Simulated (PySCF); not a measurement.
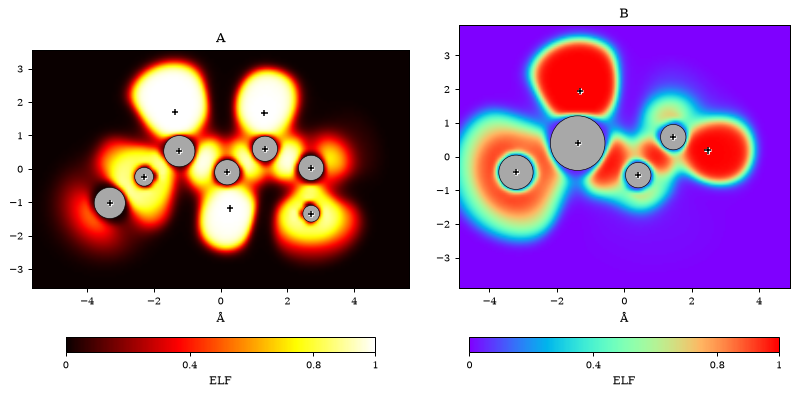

The ELF of 2 systems, each on a plane through atoms (crosses mark nuclei in the plane; grey discs cover the cores).

All numbers below come from CAM-B3LYP/def2-SVPD, SCF density, gas phase in PySCF 2.14.0.

System 1: C$_{4}$H$_{10}$AlCl (SMILES C[C](C)(C)[AlH][Cl]), the plane of atoms C2, C4 and H13. Geometry: GFN2-xTB.

```yaml
atoms:
  - { symbol: C, position_ang: [-0.6536, -1.1117, -0.8749] }
  - { symbol: C, position_ang: [-0.0288, 0.0079, -0.0274] }
  - { symbol: C, position_ang: [-0.0684, 1.3040, -0.8527] }
  - { symbol: C, position_ang: [-0.8389, 0.1919, 1.2611] }
  - { symbol: Al, position_ang: [1.8495, -0.4537, 0.5997] }
  - { symbol: Cl, position_ang: [3.4616, -0.8337, -0.5643] }
  - { symbol: H, position_ang: [-0.7179, -2.0390, -0.3051] }
  - { symbol: H, position_ang: [-1.6592, -0.8370, -1.1986] }
  - { symbol: H, position_ang: [-0.0507, -1.3000, -1.7645] }
  - { symbol: H, position_ang: [0.5577, 1.2104, -1.7413] }
  - { symbol: H, position_ang: [-1.0867, 1.5265, -1.1769] }
  - { symbol: H, position_ang: [0.2966, 2.1473, -0.2659] }
  - { symbol: H, position_ang: [-1.8775, 0.4455, 1.0460] }
  - { symbol: H, position_ang: [-0.4078, 0.9877, 1.8703] }
  - { symbol: H, position_ang: [-0.8223, -0.7239, 1.8540] }
  - { symbol: H, position_ang: [2.0387, -0.5131, 2.1288] }
```

System 2: C$_{3}$H$_{7}$B$_{2}$FO, the plane of atoms B3, C4 and H11. Geometry: GFN2-xTB.

```xyz
14

B     3.3239    0.6839    0.4110
O     2.2351   -0.0088    0.5074
B     1.1234   -0.6800    0.5989
C    -0.2476    0.0183    0.2961
C    -1.4292   -0.5889    0.3650
C    -2.7531    0.0485    0.0860
F    -2.6417    1.3804   -0.2221
H     3.9018    0.7219   -0.6179
H     3.7338    1.2616    1.3556
H     1.1613   -1.8181    0.9139
H    -0.2447    1.0656    0.0142
H    -1.5075   -1.6329    0.6383
H    -3.4122   -0.0188    0.9613
H    -3.2441   -0.4332   -0.7698
```

**Match each panel to its system.**

Panel A is system 2, C$_{3}$H$_{7}$B$_{2}$FO: the plane holds B, O, C, F and H. B–O (1.29 Å): the ELF peaks at about 0.90 between the atoms (a polar covalent bond). Panel B is system 1, C$_{4}$H$_{10}$AlCl: the plane holds C, Al, Cl and H. C–C (1.53 Å): the ELF peaks at about 0.95 between the atoms (a covalent bond).

Of two timed runs behind this (TDDFT CAM-B3LYP/def2-SVPD; inputs of 14 to 16 atoms), the shorter took 62 s of wall time and the longer 80 s, on one thread of Arm Neoverse N1. The hosts were shared with other jobs.
